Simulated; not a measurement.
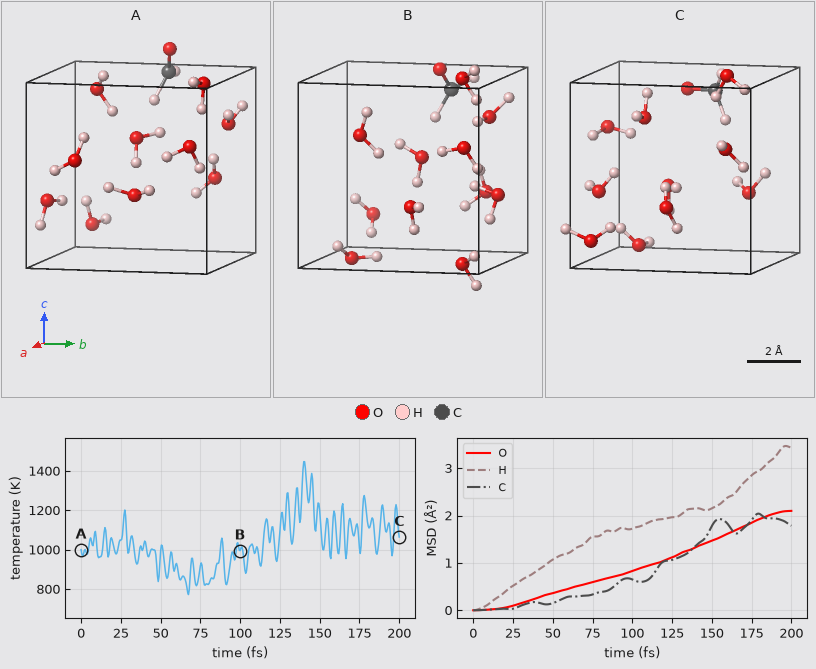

First-principles dynamics of a periodic cell with 10 H2O + 1 H2CO at 0.967 g/cm³, 200 fs long. It starts from the last geometry of an earlier run, with fresh velocities. Frames (A at 0 fs, B at 100 fs, C at 200 fs) and the history of the run. The picture is a ball-and-stick view of the simulation cell, seen slightly off an axis. Atoms that leave the cell re-enter on the other side.

Computed with an electronic-structure code, DFT PBE-D3(BJ), scalar-relativistic, plane waves, PAW. Set-up: plane-wave cutoff 420 eV; k-point mesh 1 × 1 × 1; Fermi-Dirac smearing 0.05 eV; low-accuracy preset; Nosé-Hoover thermostat (NVT); set temperature 1000 K; time step 0.5 fs; thermostat time 50.0 fs.

Input file:
```yaml
accuracy: low
crystal:
  lattice:
    - [7.120367, 0.0, 0.0]
    - [0.0, 7.120367, 0.0]
    - [0.0, 0.0, 7.120367]
  atoms:
    - { symbol: O, position: [0.69875234, 0.51523787, 0.37159772] }
    - { symbol: H, position: [0.77477558, 0.61818996, 0.40914144] }
    - { symbol: H, position: [0.75611028, 0.38696688, 0.41664468] }
    - { symbol: O, position: [0.46471414, 0.46288637, 0.6514495] }
    - { symbol: H, position: [0.36975162, 0.56622406, 0.67354737] }
    - { symbol: H, position: [0.51496408, 0.47418736, 0.52486062] }
    - { symbol: O, position: [0.0573331, 0.10658784, 0.12933972] }
    - { symbol: H, position: [0.10053312, 0.08518046, 0.2589297] }
    - { symbol: H, position: [-0.06925414, 0.14835228, 0.14470666] }
    - { symbol: O, position: [0.25344006, 0.91481158, 0.71827154] }
    - { symbol: H, position: [0.37391745, 0.9473795, 0.78041504] }
    - { symbol: H, position: [0.19489213, 0.97645776, 0.81028137] }
    - { symbol: O, position: [0.77217953, 0.91799629, 0.99496741] }
    - { symbol: H, position: [0.77186019, 0.90929457, 0.85677188] }
    - { symbol: H, position: [0.90564454, 0.89852067, 1.01677384] }
    - { symbol: O, position: [0.44372528, 0.23797402, 0.90662939] }
    - { symbol: H, position: [0.43940394, 0.32221929, 0.78901835] }
    - { symbol: H, position: [0.53166334, 0.29665678, 0.98928818] }
    - { symbol: O, position: [0.75153888, 0.83530447, 0.64915867] }
    - { symbol: H, position: [0.68573014, 0.87321539, 0.52811125] }
    - { symbol: H, position: [0.83550611, 0.73223955, 0.60143731] }
    - { symbol: O, position: [0.99048826, 0.26323476, 0.58452328] }
    - { symbol: H, position: [0.96170227, 0.1452391, 0.52406427] }
    - { symbol: H, position: [0.90762082, 0.291011, 0.69932394] }
    - { symbol: O, position: [0.06949355, 0.79029419, 0.40140712] }
    - { symbol: H, position: [0.11250915, 0.69801921, 0.32271555] }
    - { symbol: H, position: [0.15109975, 0.80399057, 0.51371148] }
    - { symbol: O, position: [0.58021766, 0.99902783, 0.31373535] }
    - { symbol: H, position: [0.45411337, 1.04675662, 0.30074321] }
    - { symbol: H, position: [0.62066234, 0.97226215, 0.18445144] }
    - { symbol: O, position: [0.17805856, 0.56918554, 1.10180925] }
    - { symbol: C, position: [0.06393936, 0.5326639, 0.96483241] }
    - { symbol: H, position: [-0.10994791, 0.51978862, 0.94669341] }
    - { symbol: H, position: [0.13514685, 0.47167213, 0.81853869] }
basis:
  ecutwfc: 420.0
kpoints:
  mp_grid: { grid: [1, 1, 1] }
hamiltonian:
  xc: pbe
  dispersion: d3bj
scf:
  occupations: { method: fermi_dirac, width: 0.05 }
  lower_state_search: "off"
md:
  timestep: 0.5
  n_steps: 400
  ensemble: nvt_nose_hoover
  temperature: 1000.0
  initial_velocities: maxwell_boltzmann
  seed: 42990
  nose_hoover: { tau: 50.0, chain_length: 3 }
```

Launched with:
```bash
dft run input.yaml --threads 1 --pin off --max-ram 3072MiB --backend cpu --events-out ev --progress --plain --runs-dir out
```

### Describe the run.

In the second half of the run the atoms are, in the root-mean-square, this far from where they began (common drift taken out): H 1.55 Å, O 1.22 Å, C 1.21 Å. The molecules turn and drift from their places. The mean temperature in the second half is 1109 K (standard deviation 113 K). The potential energy still changes at the end, so equilibrium isn't shown. The potential energy in the second half lies on average 27.1 meV per atom above the first frame.

Limits of the set-up: the program's low-accuracy preset was used; the periodic images lie only 7.1 Å apart, so the values are limited by the cell's size.

Cost: the PBE-D3(BJ) dynamics run behind this (34 atoms in its input) needed 6 min (wall time) on one thread of Intel Xeon 6975P-C (Granite Rapids), with a peak memory of 0.47 GiB. The host was shared, so the time is rough. The program was a development build.
